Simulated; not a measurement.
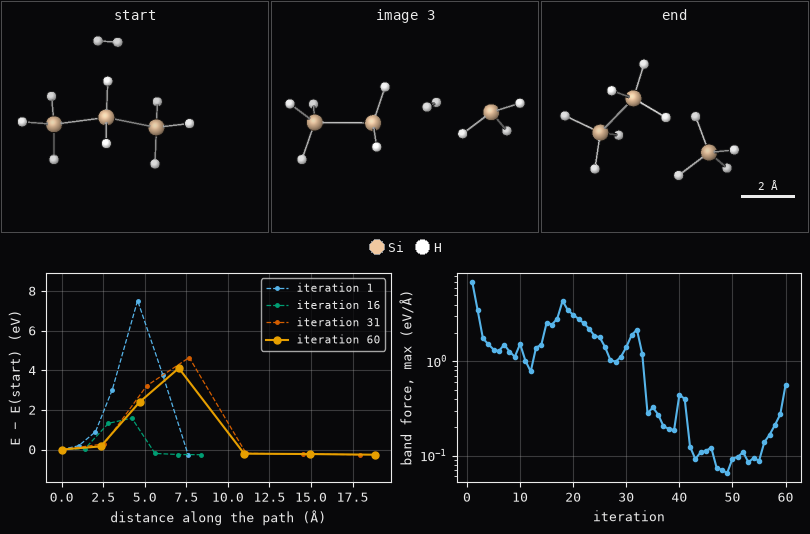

NEB run on Si₃H₁₀, made up at the start of Si3H8 and H$_{2}$. Images are numbered from 0 (start) to 6 (end). The plot follows the band through its iterations. A ball-and-stick model, seen at a tilt.

Method: RKS B3LYP-D4/def2-SVP. Set-up: 5 movable images; climbing image; force threshold 0.05 eV/Å; iteration limit 60; starting path through a guess of the saddle point.

How did the profile develop, and is the result final?

Answer. The result isn't final. The band hadn't converged when the run stopped after 60 iterations. The largest component of the band force went from 6.9 to 0.56 eV/Å. The barrier read from it is provisional: over the last two iterations the highest image moved from 4.26 eV to 4.11 eV. The first iteration put the highest image at 7.52 eV. The energy climbs by 4.11 eV to image 3 and then falls by 4.37 eV, so the end point sits at −0.26 eV.

Limits of the set-up: the start holds two separate molecules, 2.7 Å apart at their closest, whose relative position is a soft coordinate.

Cost: 11 min on 2 threads of Arm Neoverse V1, with other jobs on the host, peak memory 0.23 GiB.
